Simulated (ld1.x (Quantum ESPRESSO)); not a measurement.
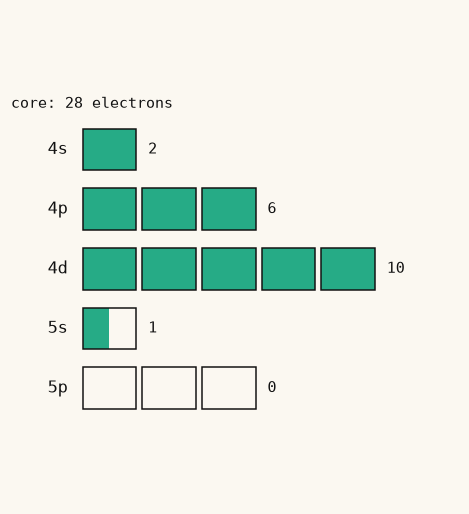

Figure 1. The valence shells of the reference configuration: a box for each of the 2l + 1 orbitals, shaded by the share of the shell that is filled, with the electron count at the right.

Pseudopotential generation: Ag (part 1 of 2)

- system: silver (Ag, Z = 47), core [Ar] 3d10, reference valence 4s2 4p6 4d10 5s1 5p0, valence charge 19.
- method: PAW potential, Wu–Cohen, fully relativistic, made with ld1.x (Quantum ESPRESSO) 7.5

Input file:
```
 &input
   title='Ag', zed=47., rel=2, dft='WC', iswitch=3,
   config='[Kr] 4d10 4f-2 5s1 5p0', rel_dist='average',
   nld=7, rlderiv=2.00, eminld=-9.0, emaxld=5.0, deld=0.04
 /
 &inputp
   pseudotype=3, lpaw=.true., tm=.true., lloc=-1, rcloc=1.40,
   nlcc=.false.,
   which_augfun='BESSEL', rmatch_augfun=1.05,
   file_pseudopw='Ag.UPF', file_wfcaegen='ae.wfc', file_wfcncgen='nc.wfc', file_beta='beta', file_chi='chi', file_wfcusgen='us.wfc'
 /
8
4S  1  0   2.00   0.00  1.25  1.60  0.0
5S  2  0   1.00   0.00  1.25  1.60  0.0
4P  2  1   6.00   0.00  1.35  1.80  0.0
5P  3  1   0.00   0.00  1.35  1.80  0.0
4D  3  2  10.00   0.00  1.10  1.40  0.0
4D  3  2   0.00  -0.05  1.10  1.40  0.0
4F  4  3  -2.00   0.05  1.60  1.85  0.0
4F  4  3  -2.00   2.00  1.60  1.85  0.0
 &test
   configts(1)='4s2 4p6 4d10 5s1 5p0'
 /
```

Input of the test run:
```
 &input
   title='Ag', zed=47., rel=2, dft='WC', iswitch=2,
   config='[Kr] 4d10 4f-2 5s1 5p0', rel_dist='average'
 /
 &test
   file_pseudo='Ag.UPF', nconf=8,
   configts(1)='4s2 4p6 4d10 5s1 5p0',
   configts(2)='4s2 4p6 4d10 5s0 5p0',
   configts(3)='4s2 4p6 4d9 5s0 5p0',
   configts(4)='4s2 4p6 4d8 5s0 5p0',
   configts(5)='4s2 4p6 4d10 5s0.5 5p0',
   configts(6)='4s2 4p6 4d10 5s0 5p1',
   configts(7)='4s2 4p6 4d7 5s0 5p0',
   configts(8)='4s2 4p6 4d9 5s1 5p1'
 /
```

Hardware: 1 CPU thread, shared host.

Command:
```bash
ld1.x < Ag.in > Ag.out
```

Log:
```
     Program LD1 v.7.5
     --------------------------- All-electron run ----------------------------

     Ag
     dirac relativistic calculation

     atomic number is 47.00
     dft =WC   lsd =0 sic =0 latt =0  beta=0.20 tr2=1.0E-14
     Exchange-correlation= WC
                           (   1   4  11   4   0   0   0)
     mesh =1237 r(mesh) =  99.46963 a.u. xmin = -7.00 dx = 0.01250
     1 Ry =  13.60569312 eV, c = 137.03599908

     n l j   nl                  e(Ry)          e(Ha)          e(eV)
     Spin orbit split results
     1 0 0.5 1S 1( 2.00)     -1860.3928      -930.1964    -25311.9335
     2 0 0.5 2S 1( 2.00)      -273.8426      -136.9213     -3725.8188
     2 1 0.5 2P 1( 2.00)      -254.5325      -127.2663     -3463.0917
     2 1 1.5 2P 1( 4.00)      -241.6443      -120.8222     -3287.7385
     3 0 0.5 3S 1( 2.00)       -50.1917       -25.0958      -682.8926
     3 1 0.5 3P 1( 2.00)       -42.5052       -21.2526      -578.3131
     3 1 1.5 3P 1( 4.00)       -40.2311       -20.1156      -547.3724
     4 0 0.5 4S 1( 2.00)        -6.9793        -3.4897       -94.9587
     4 1 0.5 4P 1( 2.00)        -4.5598        -2.2799       -62.0391
     4 1 1.5 4P 1( 4.00)        -4.1840        -2.0920       -56.9258
     3 2 1.5 3D 1( 4.00)       -26.6033       -13.3016      -361.9561
     3 2 2.5 3D 1( 6.00)       -26.1453       -13.0727      -355.7253
     4 2 1.5 4D 1( 4.00)        -0.5724        -0.2862        -7.7883
     4 2 2.5 4D 1( 6.00)        -0.5314        -0.2657        -7.2301
     5 0 0.5 5S 1( 1.00)        -0.3238        -0.1619        -4.4060
     5 1 0.5 5P 1( 0.00)        -0.0531        -0.0266        -0.7225
     5 1 1.5 5P 1( 0.00)        -0.0448        -0.0224        -0.6093
     Averaged results
     1 0     1S 1( 2.00)     -1860.3928      -930.1964    -25311.9335
     2 0     2S 1( 2.00)      -273.8426      -136.9213     -3725.8188
     2 1     2P 1( 6.00)      -245.9404      -122.9702     -3346.1896
     3 0     3S 1( 2.00)       -50.1917       -25.0958      -682.8926
     3 1     3P 1( 6.00)       -40.9892       -20.4946      -557.6860
     4 0     4S 1( 2.00)        -6.9793        -3.4897       -94.9587
     4 1     4P 1( 6.00)        -4.3092        -2.1546       -58.6302
     3 2     3D 1(10.00)       -26.3285       -13.1643      -358.2176
     4 2     4D 1(10.00)        -0.5478        -0.2739        -7.4534
     5 0     5S 1( 1.00)        -0.3238        -0.1619        -4.4060
     5 1     5P 1( 0.00)        -0.0476        -0.0238        -0.6470

     final scf error:  1.2E-15 reached in  25 iterations

     Etot =  -10633.082927 Ry,   -5316.541463 Ha, -144670.463252 eV

     Ekin =   11127.941187 Ry,    5563.970593 Ha,  151403.352876 eV
     Encl =  -25789.303187 Ry,  -12894.651594 Ha, -350881.345024 eV
     Eh   =    4325.743037 Ry,    2162.871519 Ha,   58854.732295 eV
     Exc  =    -297.463963 Ry,    -148.731982 Ha,   -4047.203399 eV

     normalization and overlap integrals

     s(1S/1S) =  1.000000  <r> =   0.0311  <r2> =    0.0013  r(max) =   0.0202
     s(2S/2S) =  1.000000  <r> =   0.1346  <r2> =    0.0214  r(max) =   0.1136
     s(2P/2P) =  1.000000  <r> =   0.1141  <r2> =    0.0160  r(max) =   0.0885
     s(2P/2P) =  1.000000  <r> =   0.1192  <r2> =    0.0173  r(max) =   0.0930
     s(3S/3S) =  1.000000  <r> =   0.3685  <r2> =    0.1554  r(max) =   0.3328
     s(3P/3P) =  1.000000  <r> =   0.3601  <r2> =    0.1509  r(max) =   0.3206
     s(3P/3P) =  1.000000  <r> =   0.3710  <r2> =    0.1599  r(max) =   0.3287
     s(4S/4S) =  1.000000  <r> =   0.9116  <r2> =    0.9428  r(max) =   0.8186
     s(4P/4P) =  1.000000  <r> =   0.9792  <r2> =    1.1005  r(max) =   0.8606
     s(4P/4P) =  1.000000  <r> =   1.0111  <r2> =    1.1743  r(max) =   0.8824
     s(3D/3D) =  1.000000  <r> =   0.3438  <r2> =    0.1410  r(max) =   0.2725
     s(3D/3D) =  1.000000  <r> =   0.3473  <r2> =    0.1437  r(max) =   0.2759
     s(4D/4D) =  1.000000  <r> =   1.4033  <r2> =    2.4493  r(max) =   1.0252
     s(4D/4D) =  1.000000  <r> =   1.4297  <r2> =    2.5507  r(max) =   1.0381
     s(5S/5S) =  1.000000  <r> =   3.1229  <r2> =   11.3947  r(max) =   2.4902
     s(5P/5P) =  1.000000  <r> =   5.2215  <r2> =   33.7349  r(max) =   3.5782
     s(5P/5P) =  1.000000  <r> =   5.5418  <r2> =   38.0539  r(max) =   3.8089

     ------------------------ End of All-electron run ------------------------

     --------------------- Generating PAW atomic setup --------------------

      Generating local potential from pseudized AE potential:
      Matching radius rcloc =   1.4000

      Local pseudo, rcloc= 1.384 Estimated cut-off energy=    13.29 Ry

      Computing core charge for PAW:

       r > 0.59 : true rho core
       r < 0.59 : rho core = a sin(br)/r    a=  45.25  b=   4.57

      Integrated core pseudo-charge :   7.44

     Fully relativistic calculation: |psi|^2

     Wfc 4S LC norm =  0.99955721 SC norm =  0.00044270 missing  0.00000009
     Speed at rcutus      0.743 a.u.,  v/c =  0.005422,  (v/c)^2 = -0.00002940

     Wfc 5S LC norm =  0.99996222 SC norm =  0.00003468 missing  0.00000310
     Speed at rcutus      0.641 a.u.,  v/c =  0.004681,  (v/c)^2 =  0.00002191

     Wfc 4P LC norm =  0.99961548 SC norm =  0.00038441 missing  0.00000011
     Speed at rcutus      0.497 a.u.,  v/c =  0.003627,  (v/c)^2 = -0.00001316

     Wfc 4P LC norm =  0.99963593 SC norm =  0.00036365 missing  0.00000043
     Speed at rcutus      0.505 a.u.,  v/c =  0.003688,  (v/c)^2 = -0.00001360

     Wfc 5P LC norm =  0.99998724 SC norm =  0.00001182 missing  0.00000094
     Speed at rcutus      0.328 a.u.,  v/c =  0.002392,  (v/c)^2 =  0.00000572

     Wfc 5P LC norm =  0.99998884 SC norm =  0.00000837 missing  0.00000279
     Speed at rcutus      0.284 a.u.,  v/c =  0.002071,  (v/c)^2 =  0.00000429

     Wfc 4D LC norm =  0.99979212 SC norm =  0.00020785 missing  0.00000003
     Speed at rcutus      1.506 a.u.,  v/c =  0.010990,  (v/c)^2 =  0.00012078

     Wfc 4D LC norm =  0.99979822 SC norm =  0.00019727 missing  0.00000451
     Speed at rcutus      1.515 a.u.,  v/c =  0.011055,  (v/c)^2 =  0.00012221
      Wfc-us  4S rcutus= 1.608  Estimated cut-off energy=    21.76 Ry
      Wfc-us  5S rcutus= 1.608  Estimated cut-off energy=    44.21 Ry
      Wfc-us  4P rcutus= 1.822  Estimated cut-off energy=    26.40 Ry
      Wfc-us  4P rcutus= 1.822  Estimated cut-off energy=    26.23 Ry
      Wfc-us  5P rcutus= 1.822  Estimated cut-off energy=    49.40 Ry
      Wfc-us  5P rcutus= 1.822  Estimated cut-off energy=    49.04 Ry
      Wfc-us  4D rcutus= 1.384  Estimated cut-off energy=    59.72 Ry
      Wfc-us  4D rcutus= 1.384  Estimated cut-off energy=    59.63 Ry
      Wfc-us  4D rcutus= 1.384  Estimated cut-off energy=    61.38 Ry
      Wfc-us  4D rcutus= 1.384  Estimated cut-off energy=    61.11 Ry
      Wfc-us  4F rcutus= 1.868  Estimated cut-off energy=    40.14 Ry
      Wfc-us  4F rcutus= 1.868  Estimated cut-off energy=    40.14 Ry
      Wfc-us  4F rcutus= 1.868  Estimated cut-off energy=    42.24 Ry
      Wfc-us  4F rcutus= 1.868  Estimated cut-off energy=    42.24 Ry

     Required augmentation: BESSEL   radius:    1.050000
     Suggested rho cutoff for augmentation: 139.93 Ry

     Estimated PAW energy = -556.450435 Ryd

     The PAW screened D coefficients
     8.48828     5.89744     0.00000     0.00000     0.00000     0.00000
     0.00000     0.00000     0.00000     0.00000     0.00000     0.00000
     0.00000     0.00000
     5.89744     2.95723     0.00000     0.00000     0.00000     0.00000
     0.00000     0.00000     0.00000     0.00000     0.00000     0.00000
     0.00000     0.00000
     0.00000     0.00000    -1.84778     0.00000     1.09078     0.00000
     0.00000     0.00000     0.00000     0.00000     0.00000     0.00000
     0.00000     0.00000
     0.00000     0.00000     0.00000    -1.24464     0.00000     0.98661
     0.00000     0.00000     0.00000     0.00000     0.00000     0.00000
     0.00000     0.00000
     0.00000     0.00000     1.09078     0.00000     0.45342     0.00000
     0.00000     0.00000     0.00000     0.00000     0.00000     0.00000
     0.00000     0.00000
     0.00000     0.00000     0.00000     0.98661     0.00000     0.36270
     0.00000     0.00000     0.00000     0.00000     0.00000     0.00000
     0.00000     0.00000
     0.00000     0.00000     0.00000     0.00000     0.00000     0.00000
    -0.42973     0.00000    -0.28659     0.00000     0.00000     0.00000
     0.00000     0.00000
     0.00000     0.00000     0.00000     0.00000     0.00000     0.00000
     0.00000    -0.37769     0.00000    -0.25477     0.00000     0.00000
     0.00000     0.00000
     0.00000     0.00000     0.00000     0.00000     0.00000     0.00000
    -0.28659     0.00000    -0.18991     0.00000     0.00000     0.00000
     0.00000     0.00000
     0.00000     0.00000     0.00000     0.00000     0.00000     0.00000
     0.00000    -0.25477     0.00000    -0.17085     0.00000     0.00000
     0.00000     0.00000
     0.00000     0.00000     0.00000     0.00000     0.00000     0.00000
     0.00000     0.00000     0.00000     0.00000    -0.03892     0.00000
    -0.04528     0.00000
     0.00000     0.00000     0.00000     0.00000     0.00000     0.00000
     0.00000     0.00000     0.00000     0.00000     0.00000    -0.03867
     0.00000    -0.04503
     0.00000     0.00000     0.00000     0.00000     0.00000     0.00000
     0.00000     0.00000     0.00000     0.00000    -0.04528     0.00000
    -0.02745     0.00000
     0.00000     0.00000     0.00000     0.00000     0.00000     0.00000
     0.00000     0.00000     0.00000     0.00000     0.00000    -0.04503
     0.00000    -0.02736

     The PAW descreened D coefficients (US)
     3.37285    -0.54260     0.00000     0.00000     0.00000     0.00000
     0.00000     0.00000     0.00000     0.00000     0.00000     0.00000
     0.00000     0.00000
    -0.54260    -1.11222     0.00000     0.00000     0.00000     0.00000
     0.00000     0.00000     0.00000     0.00000     0.00000     0.00000
     0.00000     0.00000
     0.00000     0.00000     8.63919     0.00000    -1.82572     0.00000
     0.00000     0.00000     0.00000     0.00000     0.00000     0.00000
     0.00000     0.00000
     0.00000     0.00000     0.00000     7.87109     0.00000    -1.53699
     0.00000     0.00000     0.00000     0.00000     0.00000     0.00000
     0.00000     0.00000
     0.00000     0.00000    -1.82572     0.00000    -2.05907     0.00000
     0.00000     0.00000     0.00000     0.00000     0.00000     0.00000
     0.00000     0.00000
     0.00000     0.00000     0.00000    -1.53699     0.00000    -1.52996
     0.00000     0.00000     0.00000     0.00000     0.00000     0.00000
     0.00000     0.00000
     0.00000     0.00000     0.00000     0.00000     0.00000     0.00000
     0.74944     0.00000     0.55744     0.00000     0.00000     0.00000
     0.00000     0.00000
     0.00000     0.00000     0.00000     0.00000     0.00000     0.00000
     0.00000     0.67735     0.00000     0.50732     0.00000     0.00000
     0.00000     0.00000
     0.00000     0.00000     0.00000     0.00000     0.00000     0.00000
     0.55744     0.00000     0.41254     0.00000     0.00000     0.00000
     0.00000     0.00000
     0.00000     0.00000     0.00000     0.00000     0.00000     0.00000
     0.00000     0.50732     0.00000     0.37802     0.00000     0.00000
     0.00000     0.00000
     0.00000     0.00000     0.00000     0.00000     0.00000     0.00000
     0.00000     0.00000     0.00000     0.00000     0.15378     0.00000
     0.35916     0.00000
     0.00000     0.00000     0.00000     0.00000     0.00000     0.00000
     0.00000     0.00000     0.00000     0.00000     0.00000     0.14930
     0.00000     0.35550
     0.00000     0.00000     0.00000     0.00000     0.00000     0.00000
     0.00000     0.00000     0.00000     0.00000     0.35916     0.00000
     0.69530     0.00000
     0.00000     0.00000     0.00000     0.00000     0.00000     0.00000
     0.00000     0.00000     0.00000     0.00000     0.00000     0.35550
     0.00000     0.69077

     ------------------- End of pseudopotential generation -------------------
```

(Continued in part 2.) Outcome of the run: generated.

Cost: the run behind this took 3 s (wall time) on one thread (processor not recorded).
